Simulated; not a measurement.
Geometry relaxation, with input and output: CH₂FSSi (charge −1)

- system: CH₂FSSi, charge −1
- method: RKS BHLYP-D4/def2-SVP

It belongs to a series of runs on one base structure; here: end point A relaxed.

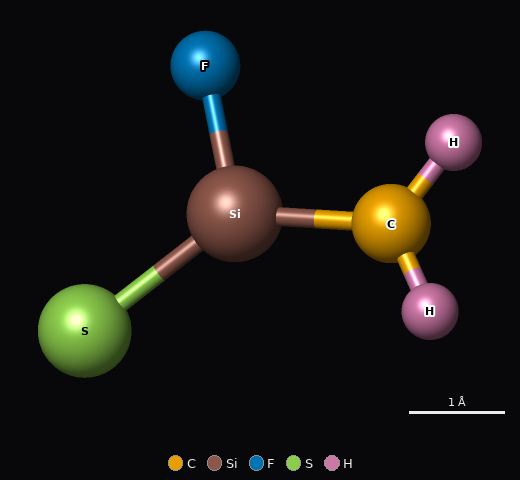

Figure 1. The starting structure (ball-and-stick view, seen at a tilt). Bond lengths as drawn: C–H 1.08 Å, C–Si 1.76 Å, F–Si 1.66 Å and S–Si 2.02 Å.

**Input file**
```yaml
crystal:
  periodic: [false, false, false]
  atoms:
    - { symbol: C, position_ang: [0.08495, 1.02551, -0.05089] }
    - { symbol: Si, position_ang: [-0.10073, -0.72118, -0.00651] }
    - { symbol: F, position_ang: [0.8868, -1.34483, 1.17355] }
    - { symbol: S, position_ang: [-1.17083, -2.15, -0.96245] }
    - { symbol: H, position_ang: [0.76202, 1.55668, 0.59819] }
    - { symbol: H, position_ang: [-0.46222, 1.63382, -0.75189] }
total_charge: -1
basis:
  gaussian: { orbitals: def2-SVP }
hamiltonian:
  xc: bhlyp
  dispersion: d4
relax:
  f_tol: 0.015
  max_steps: 40
```

Machine: 1 CPU thread, shared host.

Launch command:
```bash
dft run input.yaml --threads 1 --pin off --max-ram 2048MiB --backend cpu --events-out ev --progress --plain --runs-dir out
```

**The program's output**
```
Error: YAML parse error: error: line 14 column 7: hamiltonian.xc: unknown variant `bhlyp`, expected one of `lda`, `lda-pw`, `pw92`, `pbe`, `pbesol`, `rpbe`, `revpbe`, `blyp`, `pbe0`, `revpbe0`, `b3lyp`, `b3lyp5`, `hse06`, `wpbeh`, `hiss`, `lc_wpbe`, `cam_b3lyp`, `hf`, `r2scan`, `r2scanh`, `r2scan0`, `r2scan50`
  --> <input>:14:7
   |
12 |   gaussian: { orbitals: def2-SVP }
13 | hamiltonian:
14 |   xc: bhlyp
   |       ^ hamiltonian.xc: unknown variant `bhlyp`, expected one of `lda`, `lda-pw`, `pw92`, `pbe`, `pbesol`, `rpbe`, `revpbe`, `blyp`, `pbe0`, `revpbe0`, `b3lyp`, `b3lyp5`, `hse06`, `wpbeh`, `hiss`, `lc_wpbe`, `cam_b3lyp`, `hf`, `r2scan`, `r2scanh`, `r2scan0`, `r2scan50`
15 |   dispersion: d4
16 | relax:
   |
```

**Outcome**

```tsv
quantity	value
outcome	refused by the program
```

**What went wrong**

The program refused the input: “YAML parse error: error: line 14 column 7: hamiltonian.xc: unknown variant `bhlyp`, expected one of `lda`, `lda-pw`, `pw92`, `pbe`, `pbesol`, `rpbe`, `revpbe`, `blyp`, `pbe0`, `revpbe0`, `b3lyp`, `b3lyp5`, `hse06`, `wpbeh`, `hiss`, `lc_wpbe`, `cam_b3lyp`, `hf`, `r2scan`, `r2scanh`, `r2scan0`, `r2scan50` --> …”

Timing: the BHLYP-D4/def2-SVP relaxation behind this (6 atoms in its input) lasted 0.01 s of wall time on one thread (processor not recorded). The program was a development build.
